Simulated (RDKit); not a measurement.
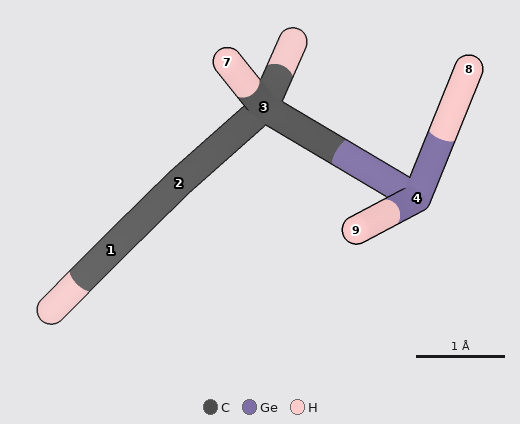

*The starting structure (stick view, seen at a tilt; atoms are numbered from 1 in the order of the input). Sticks mark near contacts.*

Bond lengths as drawn: C–C 1.20 to 1.42 Å, C–Ge 2.12 Å, C–H 1.05 to 1.10 Å and Ge–H 1.71 to 1.73 Å.

# Geometry relaxation, with input and output: C$_{3}$H$_{5}$Ge (charge −1)

C$_{3}$H$_{5}$Ge, charge −1, SMILES C#C[CH2][GeH2-], computed with UFF (RDKit 2026.09.1).

The geometry comes from this level: GFN2-xTB.

## Log
```
perceived SMILES: C#C[CH2][GeH2-]
start   E = 26.88145 kcal/mol
   50   E = -0.66627 kcal/mol
converged
C     -0.46070     1.70755    -1.45212
C      0.06925     0.83541    -0.81013
C      0.71425    -0.22245    -0.03122
Ge    -0.64279    -1.31389     0.83543
H     -0.92609     2.47300    -2.01554
H      1.32448    -0.85848    -0.70493
H      1.36896     0.23288     0.74003
H      0.04657    -2.42961     1.66128
H     -1.49392    -0.42442     1.77721
energy gained 27.5477 kcal/mol
```

This output came from the following input.

## Input file (job.py)
```python
# UFF minimise with RDKit
import json
import numpy as np
from rdkit import Chem
from rdkit.Chem import AllChem
from rdkit.Chem import rdDetermineBonds

mol = Chem.MolFromXYZFile("mol.xyz")
rdDetermineBonds.DetermineBonds(mol, charge=-1)
print("perceived SMILES:", Chem.MolToSmiles(Chem.RemoveHs(mol)))
symbols = [a.GetSymbol() for a in mol.GetAtoms()]
start = mol.GetConformer().GetPositions().copy()

ff = AllChem.UFFGetMoleculeForceField(mol)
e0 = ff.CalcEnergy()
print(f"start   E = {e0:.5f} kcal/mol")
path, flag, n = [], 1, 0
while flag and n < 2000:
    flag = ff.Minimize(maxIts=50, forceTol=0.0001)
    n += 50
    path.append((n, ff.CalcEnergy(), mol.GetConformer().GetPositions().tolist()))
    print(f"{n:5d}   E = {path[-1][1]:.5f} kcal/mol")
print("converged" if flag == 0 else "iteration limit reached")
final = mol.GetConformer().GetPositions()
for a, p in zip(symbols, final):
    print(f"{a:<2} {p[0]:11.5f} {p[1]:11.5f} {p[2]:11.5f}")
print(f"energy gained {e0 - path[-1][1]:.4f} kcal/mol")
json.dump(dict(symbols=symbols, start=start.tolist(), start_energy=e0, energy=path[-1][1], final=final.tolist(), path=path, success=flag == 0), open("results.json", "w"))
```

## File mol.xyz
```
9

C     -0.369160     1.721860    -1.544200
C      0.101360     0.864850    -0.841370
C      0.599350    -0.179080    -0.020880
Ge    -0.925060    -1.495440     0.651560
H     -0.798500     2.474080    -2.140210
H      1.314160    -0.790300    -0.585020
H      1.106220     0.229400     0.853360
H      0.245050    -2.314430     1.624860
H     -1.273420    -0.510950     2.001910
```

Launched with:
```bash
python job.py
```

## Results in brief

```csv
quantity,value
outcome,converged
total energy,−0.001062 hartree
hardware,"1 thread of Intel Xeon (Granite Rapids), 192 GiB of memory available, shared host"
peak memory,0.072 GiB
```

Timing: the RDKit run behind this (9 atoms in its input) took 0.12 s (wall time) on one thread of Intel Xeon 6975P-C (Granite Rapids). The machine was shared with other jobs, which can slow a run.
